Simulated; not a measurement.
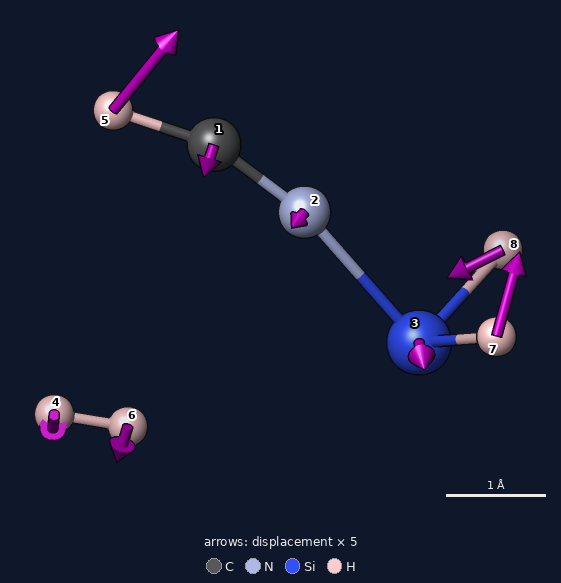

This is a relaxation of CH5NSi. The starting structure is drawn; purple arrows show the displacements, 5 times their true length. The two geometries are superimposed by the best rigid fit.

A ball-and-stick model, seen at a tilt.

Level of theory: RKS PBE0-D4/def2-TZVP. (force threshold 0.005 eV/Å; at most 200 steps)

Q: Atoms of which element are displaced furthest, and by how much?

A: Hydrogen: up to 0.23 Å, against 0.09 Å for silicon.

Q: Describe the change and its energy.

A: The energy falls by 8.37 kJ/mol in 14 accepted moves (17 points after the start). The largest force component goes from 1.9 to 0.0016 eV/Å. The line search rejected the trial steps at points 2, 6, 8 of the run, counted from 0. The forces were under the threshold at step 14 (counted from 0), but the run went on from there. The largest move after the best rigid fit is that of H5, 0.23 Å. Largest moves by element: H 0.23 Å, Si 0.09 Å, C 0.07 Å, N 0.05 Å. Among the contacts that change: C1–N2 1.178 → 1.148 Å, N2–Si3 1.837 → 1.865 Å, H4–H6 0.772 → 0.750 Å, C1–H5 1.090 → 1.068 Å. Bond angles that change, for instance: N2–C1–H5 161.0° → 178.4°, N2–Si3–H7 93.6° → 90.7°, H7–Si3–H8 99.5° → 97.2°. Cost: 34 s on 2 threads of Arm Neoverse V1, with other jobs on the host.

Limits of the set-up: the start holds two separate molecules, 2.9 Å apart at their closest, whose relative position is a soft coordinate.
